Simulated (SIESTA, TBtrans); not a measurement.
## Green-function transport: 5 layers of LiF(001) between ordered CoFe, Fe at both faces (100) leads (relaxed at zero bias, lead layers held)

Which level of theory is enough for the transmission of 5 layers of LiF(001) between ordered CoFe, Fe at both faces (100) leads (relaxed at zero bias, lead layers held)? The current runs along the third cell vector; the first and last atoms are layers of the leads.

Calculated with SIESTA 5.4.2 and TBtrans 5.4.2; PBE, numerical atomic orbitals (DZP), PseudoDojo norm-conserving files converted to PSML; other levels are named step by step, in the first sound run; inputs show where later runs differ.

### Step 1. Set-up

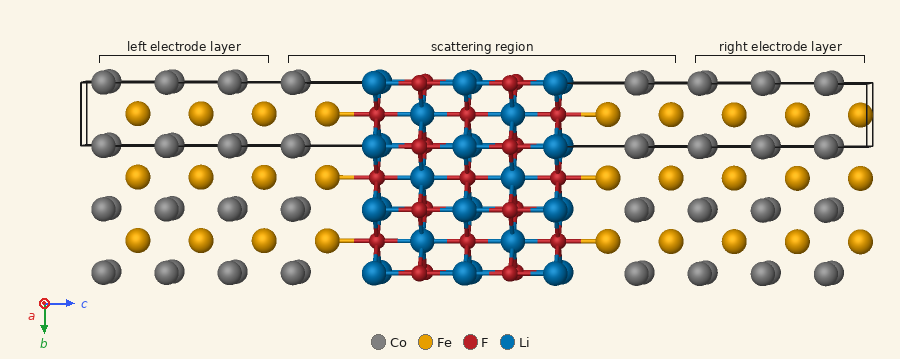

The starting structure, seen from the side, with the c axis across the page (cobalt grey, iron orange, fluorine red, lithium blue). 1×3×1 cells are drawn. Some periodic images of atoms are drawn too.

The cell holds 27 atoms: 8 Co, 9 Fe, 5 F and 5 Li. Its edges and angles: a = 2.857 Å, b = 2.857 Å, c = 35.556 Å, α = 90.0°, β = 90.0°, γ = 90.0°. Regions: left electrode layer, 6 atoms (3 Co and 3 Fe); scattering region, 15 atoms (2 Co, 3 Fe, 5 F and 5 Li); right electrode layer, 6 atoms (3 Co and 3 Fe). The structure's axis is c.

### Step 2. Relaxation with the leads held

Contact distances set the coupling to the leads, so they are relaxed before any transport step; the lead layers are held so that they stay copies of the electrode cell.

Contents of RELAX.fdf:

```
SystemLabel RELAX
NumberOfAtoms 27
NumberOfSpecies 4
%block ChemicalSpeciesLabel
  1 27 Co
  2 26 Fe
  3 9 F
  4 3 Li
%endblock ChemicalSpeciesLabel
LatticeConstant 1.0 Ang
%block LatticeVectors
  2.857000 0.000000 0.000000
  0.000000 2.857000 0.000000
  0.000000 0.000000 35.556000
%endblock LatticeVectors
AtomicCoordinatesFormat Ang
%block AtomicCoordinatesAndAtomicSpecies
  0.000000 0.000000 0.714250 1
  1.428500 1.428500 2.142750 2
  0.000000 0.000000 3.571250 1
  1.428500 1.428500 4.999750 2
  0.000000 0.000000 6.428250 1
  1.428500 1.428500 7.856750 2
  0.000000 0.000000 9.285250 1
  1.428500 1.428500 10.713750 2
  1.428500 1.428500 12.963750 3
  0.000000 0.000000 12.963750 4
  0.000000 0.000000 15.013750 3
  1.428500 1.428500 15.013750 4
  1.428500 1.428500 17.063750 3
  0.000000 0.000000 17.063750 4
  0.000000 0.000000 19.113750 3
  1.428500 1.428500 19.113750 4
  1.428500 1.428500 21.163750 3
  0.000000 0.000000 21.163750 4
  1.428500 1.428500 23.413750 2
  0.000000 0.000000 24.842250 1
  1.428500 1.428500 26.270750 2
  0.000000 0.000000 27.699250 1
  1.428500 1.428500 29.127750 2
  0.000000 0.000000 30.556250 1
  1.428500 1.428500 31.984750 2
  0.000000 0.000000 33.413250 1
  1.428500 1.428500 34.841750 2
%endblock AtomicCoordinatesAndAtomicSpecies
%block DM.InitSpin
  1 1.80
  2 2.60
  3 1.80
  4 2.60
  5 1.80
  6 2.60
  7 1.80
  8 2.60
  19 2.60
  20 1.80
  21 2.60
  22 1.80
  23 2.60
  24 1.80
  25 2.60
  26 1.80
  27 2.60
%endblock DM.InitSpin
XC.Functional GGA
XC.Authors PBE
PAO.BasisSize DZP
PAO.EnergyShift 0.01 Ry
PAO.SplitNorm 0.15
Mesh.Cutoff 200 Ry
ElectronicTemperature 1200 K
Spin polarized
MaxSCFIterations 100
SCF.MustConverge false
SCF.DM.Tolerance 0.001
SCF.H.Tolerance 0.01 eV
SCF.Mixer.Method Pulay
SCF.Mixer.Weight 0.1
SCF.Mixer.History 8
WriteMullikenPop 1
PAO.Polarization.NonPerturbative true
%block kgrid.MonkhorstPack
  4 0 0 0.0
  0 4 0 0.0
  0 0 1 0.0
%endblock kgrid.MonkhorstPack
Diag.ParallelOverK true
MD.TypeOfRun Broyden
MD.Steps 14
MD.MaxForceTol 0.1 eV/Ang
MD.MaxDispl 0.15 Ang
Geometry.Must.Converge false
WriteForces true
WriteMDXmol true
%block Geometry.Constraints
  atom [1 -- 6]
  atom [22 -- 27]
%endblock Geometry.Constraints
```

On the command line:

```sh
OMP_NUM_THREADS=1 mpirun -n 4 siesta RELAX.fdf > relax.out
```

Output:

```text
[set-up: chosen lines alone; mixer, timer, moment and ruler lines and repeats of a warning are left out throughout]
                           *  WELCOME TO SIESTA  *
reinit: Reading from file RELAX.fdf
reinit: System Label: RELAX
Semicore shell(s) with  8 electrons included in the valence for Co
Semicore shell(s) with  8 electrons included in the valence for Fe
Semicore shell(s) with  2 electrons included in the valence for Li
%block PAO.Basis                 # Define Basis set
# WARNING: This information might be incomplete!
Co                    5                    # Species label, number of l-shells
 n=3   0   1                         # n, l, Nzeta
   2.290
   1.000
 n=4   0   2                         # n, l, Nzeta
   6.393      4.640
   1.000      1.000
 n=3   1   1                         # n, l, Nzeta
   2.537
   1.000
 n=4   1   1                         # n, l, Nzeta
   6.393
   1.000
 n=3   2   2                         # n, l, Nzeta
   3.921      2.439
   1.000      1.000
Fe                    5                    # Species label, number of l-shells
 n=3   0   1                         # n, l, Nzeta
   2.379
   1.000
 n=4   0   2                         # n, l, Nzeta
   6.575      4.796
   1.000      1.000
 n=3   1   1                         # n, l, Nzeta
   2.635
   1.000
 n=4   1   1                         # n, l, Nzeta
   6.575
   1.000
 n=3   2   2                         # n, l, Nzeta
   4.098      2.575
   1.000      1.000
F                     3                    # Species label, number of l-shells
 n=2   0   2                         # n, l, Nzeta
   3.215      2.050
   1.000      1.000
 n=2   1   2                         # n, l, Nzeta
   3.929      2.489
   1.000      1.000
 n=3   2   1                         # n, l, Nzeta
   3.929
   1.000
Li                    3                    # Species label, number of l-shells
 n=1   0   1                         # n, l, Nzeta
   2.447
   1.000
 n=2   0   2                         # n, l, Nzeta
   8.986      6.783
   1.000      1.000
 n=2   1   1                         # n, l, Nzeta
   8.986
   1.000
%endblock PAO.Basis
siesta: System type = bulk
initatomlists: Number of atoms, orbitals, and projectors:     27   418   411
redata: Spin configuration                          = collinear
redata: Mesh Cutoff                                 =   200.0000 Ry
redata: Max. number of SCF Iter                     =      100
Total number of electrons:   330.000000
siesta: k-grid: Number of k-points = 11
  [ 1 -- 6 ]
  [ 22 -- 27 ]
                        Begin Broyden opt. move =      0
Attempting to read DM from file... Failed...
InitMesh: MESH = 30 x 30 x 320 = 288000
InitMesh: Mesh cutoff (required, used) =   200.000   223.860 Ry
[...]
iscf     Eharris(eV)        E_KS(eV)     FreeEng(eV)     dDmax    Ef(eV) dHmax(eV)
   scf:    1   -66946.899526   -67888.456615   -67889.142162  0.659960 -1.944208174.129717
   scf:    2   312158.207761    54309.808600    54309.537723  6.119095 -3.351183**********
   scf:    3   -23154.422024   -64491.109732   -64492.126250  6.284263 -3.251835631.437775
   scf:    4   -66638.091976   -68149.031412   -68149.837188  0.602240 -3.041799101.374168
   scf:    5   -68277.727787   -68264.732143   -68265.357860  0.280448 -3.153160 60.702285
   scf:    6   -68069.179644   -68237.385537   -68237.930586  0.298741 -3.482933103.789589
   scf:    7   -68261.237440   -68304.640049   -68305.122060  0.211314 -3.702253 36.645856
   scf:    8   -68328.302386   -68334.101846   -68334.603613  0.252134 -4.033248 17.787963
   scf:    9   -68311.615496   -68331.731843   -68332.243111  0.142363 -4.247817 25.428791
   scf:   10   -68328.409306   -68336.560922   -68337.063933  0.101135 -4.169846 11.482985
   scf:   11   -68327.951947   -68335.070263   -68335.614427  0.055108 -4.513125 20.246421
   scf:   12   -68330.901120   -68333.290332   -68333.797689  0.034656 -4.479039 22.493789
[... 116 or more further cycles, with the geometry moves between them ...]
   scf:    6   -68340.883444   -68340.912898   -68341.326124  0.015025 -4.793079  2.101299
   scf:    7   -68340.959306   -68340.958228   -68341.372214  0.009206 -4.790627  0.450784
   scf:    8   -68340.958235   -68340.958591   -68341.372529  0.000669 -4.789788  0.512424
   scf:    9   -68340.961770   -68340.960554   -68341.374525  0.000962 -4.788138  0.301174
   scf:   10   -68340.961024   -68340.960914   -68341.374909  0.000552 -4.787573  0.170299
   scf:   11   -68340.961019   -68340.961254   -68341.375347  0.000989 -4.785422  0.062795
   scf:   12   -68340.961288   -68340.961280   -68341.375371  0.000148 -4.785406  0.055703
   scf:   13   -68340.961081   -68340.961244   -68341.375337  0.000216 -4.784852  0.074004
   scf:   14   -68340.961293   -68340.961296   -68341.375394  0.000104 -4.785043  0.011818
   scf:   15   -68340.961290   -68340.961295   -68341.375389  0.000074 -4.785005  0.025656
   scf:   16   -68340.961282   -68340.961295   -68341.375395  0.000122 -4.784684  0.014549
   scf:   17   -68340.961311   -68340.961303   -68341.375396  0.000032 -4.784628  0.009875
SCF Convergence by DM+H criterion
max |DM_out - DM_in|         :     0.0000324983
max |H_out - H_in|      (eV) :     0.0098749407
SCF cycle converged after 17 iterations
[...]
siesta: E_KS(eV) =           -68340.9613
[...]
Max    0.071788    constrained
[...]
outcoor: Relaxed atomic coordinates (Ang):
[...]
siesta: Final energy (eV):
siesta:  Band Struct. =  -11692.559426
siesta:       Kinetic =   31831.906413
siesta:       Hartree =  112653.817476
siesta:         Edftu =       0.000000
siesta:       Eso     =       0.000000
siesta:    Ext. field =       0.000000
siesta:         Exch. =  -10884.072198
siesta:         Corr. =    -569.075669
siesta:     Bulk bias =       0.000000
siesta:   Exch.-corr. =  -11453.147867
siesta:  Ion-electron = -258729.183717
siesta:       Ion-ion =   57355.646391
siesta:       Ekinion =       0.000000
siesta: D3 dispersion =       0.000000
siesta:         Total =  -68340.961303
siesta:         Fermi =      -4.784628
siesta: Atomic forces (eV/Ang):
siesta:      1   -0.000000   -0.000000    0.016425
siesta:      2   -0.000000    0.000000   -0.004197
siesta:      3    0.000000   -0.000000    0.023710
siesta:      4   -0.000000   -0.000000   -0.013854
siesta:      5    0.000000    0.000000    0.056715
siesta:      6   -0.000000   -0.000000   -0.228415
siesta:      7   -0.000000   -0.000000   -0.027967
siesta:      8   -0.000000    0.000000    0.000220
siesta:      9    0.000000   -0.000000    0.003570
siesta:     10    0.000000    0.000000   -0.047617
siesta:     11    0.000000   -0.000000    0.020477
siesta:     12   -0.000000    0.000000   -0.009701
siesta:     13   -0.000000   -0.000000   -0.001605
siesta:     14   -0.000000   -0.000000    0.002330
siesta:     15   -0.000000   -0.000000   -0.023814
siesta:     16   -0.000000   -0.000000    0.007657
siesta:     17    0.000000   -0.000000   -0.005765
siesta:     18    0.000000   -0.000000    0.040117
siesta:     19   -0.000000   -0.000001    0.071788
siesta:     20   -0.000000   -0.000000    0.066419
siesta:     21   -0.000001   -0.000000    0.020003
siesta:     22   -0.000000   -0.000000    0.005680
siesta:     23    0.000000   -0.000000    0.028136
siesta:     24    0.000000    0.000000   -0.021356
siesta:     25    0.000000   -0.000000    0.017696
siesta:     26   -0.000000    0.000000   -0.000548
siesta:     27    0.000000   -0.000000    0.013416
siesta: ----------------------------------------
siesta:    Tot   -0.000001   -0.000002    0.009521
[...]
WARNING: BASIS_ENTHALPY and BASIS_HARRIS_ENTHALPY files are deprecated. They will be removed in future releases.
[...]
Mulliken Atomic Populations:
Atom #   charge [q] valence [e]      Sz [e]  Species
     1    -0.009526   17.009526    1.775063  Co
     2     0.009734   15.990266    2.979326  Fe
     3    -0.011532   17.011532    1.779238  Co
     4     0.013340   15.986660    2.990696  Fe
     5    -0.010878   17.010878    1.779108  Co
     6     0.023217   15.976783    2.983550  Fe
     7    -0.176207   17.176207    1.766527  Co
     8     0.315413   15.684587    3.146058  Fe
     9    -0.335696    7.335696    0.020594  F
    10     0.158062    2.841938   -0.027539  Li
    11    -0.391173    7.391173    0.000409  F
    12     0.419006    2.580994    0.004091  Li
    13    -0.394838    7.394838    0.000011  F
    14     0.378195    2.621805    0.002116  Li
    15    -0.391246    7.391246    0.000410  F
    16     0.418881    2.581119    0.004141  Li
    17    -0.335734    7.335734    0.020655  F
    18     0.157383    2.842617   -0.027462  Li
    19     0.315912   15.684088    3.148575  Fe
    20    -0.175103   17.175103    1.765314  Co
    21     0.022907   15.977093    2.983931  Fe
    22    -0.012127   17.012127    1.780775  Co
    23     0.013430   15.986570    2.990664  Fe
    24    -0.011299   17.011299    1.780037  Co
    25     0.010695   15.989305    2.979738  Fe
    26    -0.010060   17.010060    1.774965  Co
    27     0.009243   15.990757    2.974330  Fe
-------------------------------------------
 Total    -0.000000               41.375318
[...]
Job completed
Job completed
```

It took 7.6 min on 4 MPI ranks of Arm Neoverse V1, shared host; peak memory 1.2 GiB.

The steps of the relaxation:

```
step  energy less that of the first step (eV)
   1                                   0.0000
   2                                  -0.0282
   3                                  -0.0661
   4                                  -0.0674
```

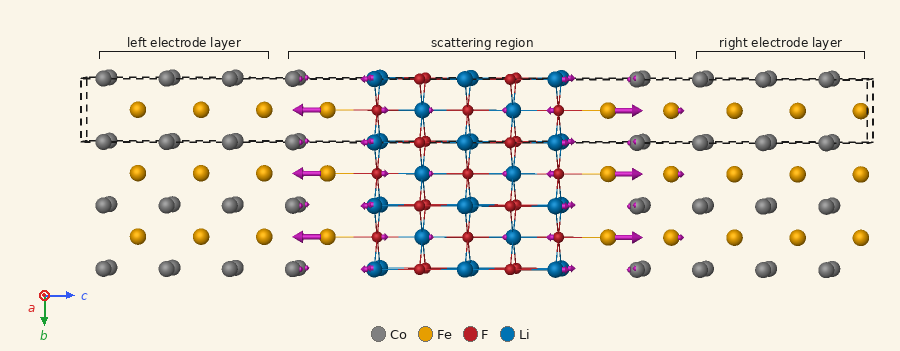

Displacements in the relaxation, exaggerated; the longest in the cell stands for 0.07 Å. 1×3×1 cells are drawn. Some periodic images of atoms are drawn too.

The atoms that moved most (Å):

```
atom     dx     dy      dz  length
 Fe8  0.000  0.000  -0.072   0.072
Fe19  0.000  0.000   0.070   0.070
 F17  0.000  0.000  -0.020   0.020
Li18  0.000  0.000   0.019   0.019
Li10  0.000  0.000  -0.018   0.018
  F9  0.000  0.000   0.018   0.018
Fe21  0.000  0.000   0.016   0.016
Li16  0.000  0.000  -0.012   0.012
```

The relaxed structure:

```cif
data_structure
_symmetry_space_group_name_H-M 'P 1'
_symmetry_Int_Tables_number 1
_cell_length_a 2.8570
_cell_length_b 2.8570
_cell_length_c 35.5560
_cell_angle_alpha 90.000
_cell_angle_beta 90.000
_cell_angle_gamma 90.000
_cell_volume 290.22
loop_
_atom_site_label
_atom_site_type_symbol
_atom_site_fract_x
_atom_site_fract_y
_atom_site_fract_z
_atom_site_occupancy
Co1 Co 0.00000 0.00000 0.02009 1
Fe2 Fe 0.50000 0.50000 0.06026 1
Co3 Co 0.00000 0.00000 0.10044 1
Fe4 Fe 0.50000 0.50000 0.14062 1
Co5 Co 0.00000 0.00000 0.18079 1
Fe6 Fe 0.50000 0.50000 0.22097 1
Co7 Co 0.00000 0.00000 0.26143 1
Fe8 Fe 0.50000 0.50000 0.29930 1
F9 F 0.50000 0.50000 0.36511 1
Li10 Li 0.00000 0.00000 0.36409 1
F11 F 0.00000 0.00000 0.42232 1
Li12 Li 0.50000 0.50000 0.42259 1
F13 F 0.50000 0.50000 0.47991 1
Li14 Li 0.00000 0.00000 0.47991 1
F15 F 0.00000 0.00000 0.53751 1
Li16 Li 0.50000 0.50000 0.53723 1
F17 F 0.50000 0.50000 0.59467 1
Li18 Li 0.00000 0.00000 0.59575 1
Fe19 Fe 0.50000 0.50000 0.66048 1
Co20 Co 0.00000 0.00000 0.69843 1
Fe21 Fe 0.50000 0.50000 0.73929 1
Co22 Co 0.00000 0.00000 0.77903 1
Fe23 Fe 0.50000 0.50000 0.81921 1
Co24 Co 0.00000 0.00000 0.85938 1
Fe25 Fe 0.50000 0.50000 0.89956 1
Co26 Co 0.00000 0.00000 0.93974 1
Fe27 Fe 0.50000 0.50000 0.97991 1
```

This step gave:

```
free energy                            : -68341.3754 eV
Fermi energy                           : -4.785 eV
orbitals                               : 418
largest force component on a free atom : 0.07179 eV/Å
geometry steps                         : 5
```

Mulliken moment by element, in μB:

```
element  atoms   mean  spread (r.m.s.)  least  largest
     Co      8   1.77             0.01   1.76     1.78
     Fe      9   3.02             0.07   2.98     3.15
      F      5   0.01             0.01   0.00     0.02
     Li      5  -0.01             0.02  -0.03     0.01
```

The atoms farthest from the mean of their element:

```
atom        x, y, z (Å)  Mulliken moment (μB)
Fe19  1.43, 1.43, 23.48                  3.15
 Fe8  1.43, 1.43, 10.64                  3.15
Fe27  1.43, 1.43, 34.84                  2.98
 Fe2   1.43, 1.43, 2.14                  2.98
Fe25  1.43, 1.43, 31.98                  2.98
 Fe6   1.43, 1.43, 7.86                  2.98
Fe21  1.43, 1.43, 26.29                  2.98
 Fe4   1.43, 1.43, 5.00                  2.99
```

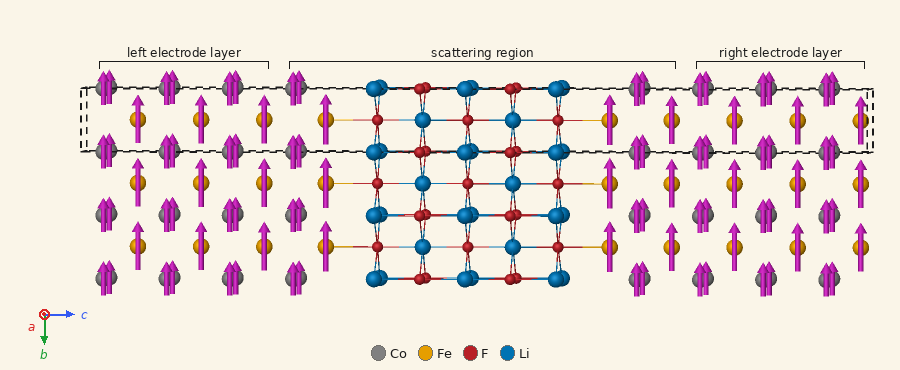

Mulliken moment as arrows, the longest 3.15 μB. Up and down stand for the sign. Arrows give size and sign along the axis of quantisation, drawn up and down the page. 1×3×1 cells are drawn. Some periodic images of atoms are drawn too.

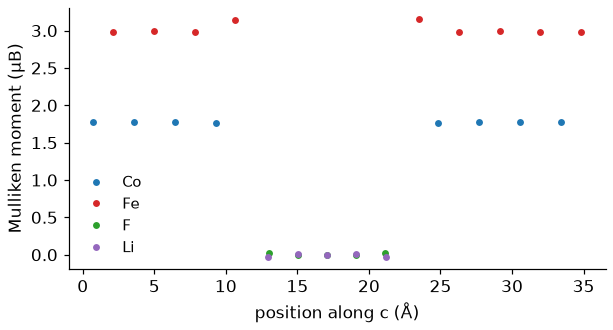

Mulliken moment along the cell.

The path lists 4 of the run's 5 geometries; the energy of the last one is missing from the table. From the first geometry to the last the energy changes by -0.0719 eV.

(Part 1 of 5 ends here.)

[Logs are printed without paths, hosts, clocks, repeated set-up lines and the standing remarks that a program may print on its own settings, such as how far it seeks lower states.]

[Hosts, paths, dates, database ids (printed as entryN), source tags and the programs' standing remarks are cut or masked in the printed files.]

[The hand estimate by Mott's formula is printed only where it lies within 25 % of the full integral.]
